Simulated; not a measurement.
```sh
dft run in.yaml --threads 2 --pin off --events-out ev --progress --plain --max-ram 4352MiB
```

```yaml
crystal:
  periodic: [false, false, false]
  atoms:
    - {symbol: C, position_ang: [-1.083648, -0.786363, -0.479510]}
    - {symbol: Si, position_ang: [0.647586, -0.551589, -1.014145]}
    - {symbol: S, position_ang: [-2.551382, -1.143866, -0.228830]}
    - {symbol: C, position_ang: [0.934972, 0.594459, 0.307004]}
    - {symbol: H, position_ang: [1.918859, 1.048880, 0.411322]}
    - {symbol: H, position_ang: [0.225560, 0.917343, 1.060448]}
basis:
  gaussian: {orbitals: def2-TZVPP}
hamiltonian: {xc: {name: B3LYP}, dispersion: d4}
```

Work out the structure from the coordinates.

It has 6 atoms: 2 carbon, 2 hydrogen, 1 sulfur and 1 silicon (C₂H₂SSi). This geometry has Cs symmetry. All atoms lie on one plane. Coordination, clear cases only: 1 Si bent; 1 C trigonal planar.

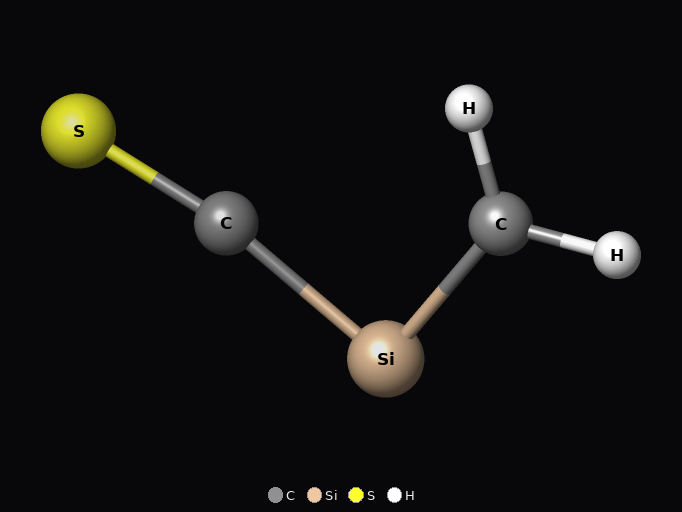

The B3LYP-D4/def2-TZVPP run behind this (6 atoms in its input) took 2.6 s (wall time) on 2 threads of Arm Neoverse V1. The host was shared with other jobs. The program was a development build.
